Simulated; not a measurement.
# Ga₈As₅P₃: an alloy's bands

An alloy of GaP and GaAs with 62.5 % of GaAs (Ga₈As₅P₃, 16 atoms in one periodic arrangement; its atoms are relaxed, its cell lies between those of the end members). It has the zinc-blende structure. Each dot is a level of the alloy's cell, equal ones taken together; its area is the share that it holds at that wave vector k of the small cell. Taken from an LDA calculation by the program (a plane-wave cutoff of 420 eV and 4 × 4 × 4 k-points). Zero is the highest filled state on the path.

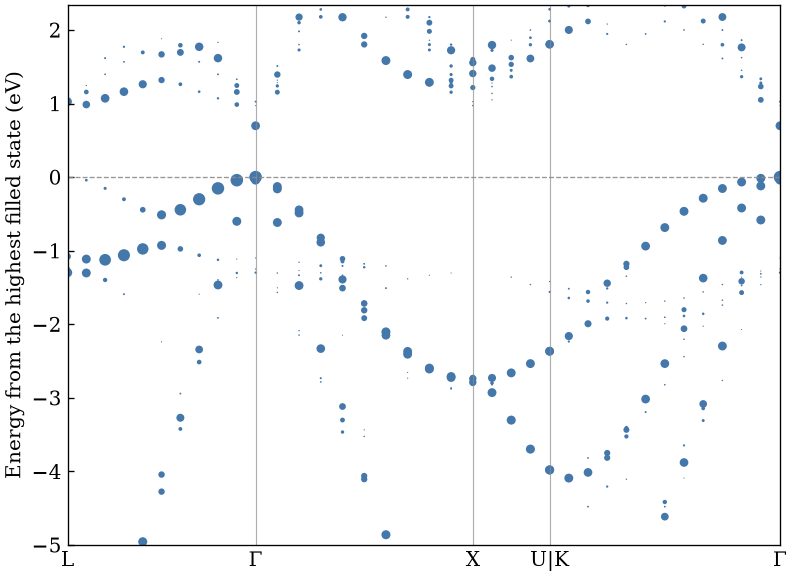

Listed are the band edges at the labelled points, among levels that hold over a fifth of a state. Levels within 0.08 eV are counted together, so the share can exceed one. Of the labelled points, Γ has the lowest empty level, at 0.70 eV.

| point | highest filled level (eV) | small-cell states held | lowest empty level (eV) | small-cell states held  |
| --- | --- | --- | --- | --- |
| L | −1.08 | 0.56 | 1.03 | 0.93 |
| Γ | 0.00 | 2.86 | 0.70 | 0.94 |
| X | −2.72 | 1.64 | 1.22 | 0.33 |
| U | −2.37 | 0.93 | 1.80 | 0.84 |
| K | −2.37 | 0.93 | 1.80 | 0.84 |

Semilocal gaps are too small as a rule, and one small cell can't show the smooth broadening of a true random alloy. Spin–orbit coupling is left out.

Measured cost: 98 s on 4 threads of Arm Neoverse V1, shared host (SCF, states at listed k-points and DOS, LDA, Ga8As5P3, 16 atoms, k-mesh 4×4×4, cutoff 420 eV).
